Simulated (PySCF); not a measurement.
CZn (charge −1): single-point calculation

CZn, charge −1, multiplicity 2, computed with UHF/cc-pvdz-dk, mp2 (PySCF 2.14.0).

The run did not end well.

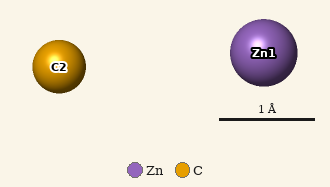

Figure 1. The input geometry (ball-and-stick view, seen at a tilt; atoms are numbered from 1 in the order of the input).

Input file:
```python
from pyscf import gto, scf, mp

mol = gto.M(
    atom='Zn 0 0 0; C 0 0 2.461',
    basis='cc-pvdz-dk',
    charge=-1,
    spin=1,
    symmetry=True,
    verbose=3,
)
mf = scf.UHF(mol)
mf = mf.sfx2c1e()
mf = mf.newton()
mf.kernel()
mp.MP2(mf, frozen=6).kernel()
mf.dip_moment()
print('orbital energies (hartree):', [e[max(0, n-3):n+3].round(4) for e, n in zip(mf.mo_energy, mol.nelec)])
```

Run on 1 CPU thread, shared host.

Run as:
```bash
OMP_NUM_THREADS=1 python input.py
```

The program's output:
```
SCF not converged.
SCF energy = -1831.96135772933 after 50 cycles  <S^2> = 2.4193801  2S+1 = 3.2676475

WARN: Orbital degeneracy broken

E(UMP2) = -1832.64399376948  E_corr = -0.682636040156224
E(SCS-UMP2) = -1832.5659978327  E_corr = -0.6046401033711
Dipole moment(X, Y, Z, Debye): -0.00000, -0.00000, -5.26026
orbital energies (hartree): [array([-0.1664, -0.1618, -0.1532,  0.178 ,  0.2365,  0.2596]), array([-0.3151, -0.1634,  0.0098,  0.1915,  0.2429,  0.2922])]
```

Outcome:

```json
{"quantity": "outcome", "value": "not converged"}
{"quantity": "SCF energy", "value": "−1831.961358 hartree"}
{"quantity": "⟨S²⟩", "value": "2.419"}
{"quantity": "wall time", "value": "6.5 s"}
```

The run did not converge. Its last values are not results. Notes on the run: Orbital degeneracy broken.

Hardware used: one thread of Arm Neoverse V1. The machine was shared with other jobs.
